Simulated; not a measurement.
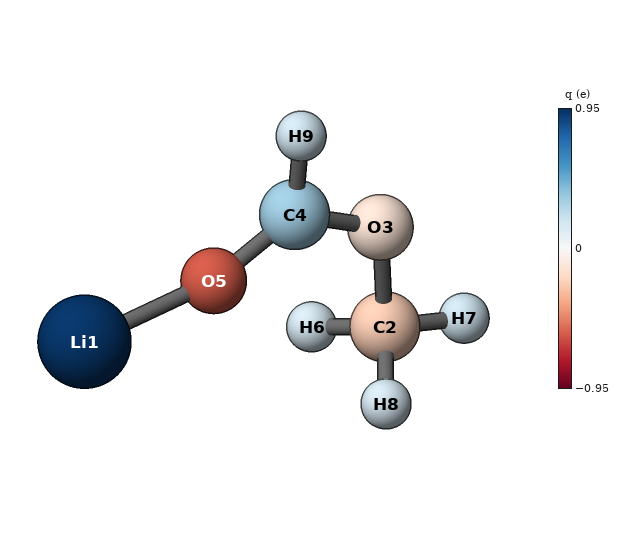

Atoms are coloured by their Mulliken charges. Charge +1, singlet. The computed structure is the end point of a PBE0-D4/def2-TZVP optimisation. Method: RKS PBE0-D4/def2-TZVP.

Which atom carries the highest charge (most positive or least negative)?

Answer. Li1 (0.91 e).

And the lowest?

Answer. O5 (−0.58 e).

Give the Mulliken charges atom by atom.

| atom | value (e) |
| --- | --- |
| Li1 | 0.91 |
| C2 | −0.23 |
| O3 | −0.13 |
| C4 | 0.33 |
| O5 | −0.58 |
| H6 | 0.16 |
| H7 | 0.19 |
| H8 | 0.16 |
| H9 | 0.18 |

Mulliken values depend strongly on the basis set and can even reverse the polarity of a bond.

A run of the PBE0-D4/def2-TZVP relaxation behind this (9 atoms in its input) took 41 s on 4 threads of Arm Neoverse V1. The host was shared, so the time is rough. The program was a development build.
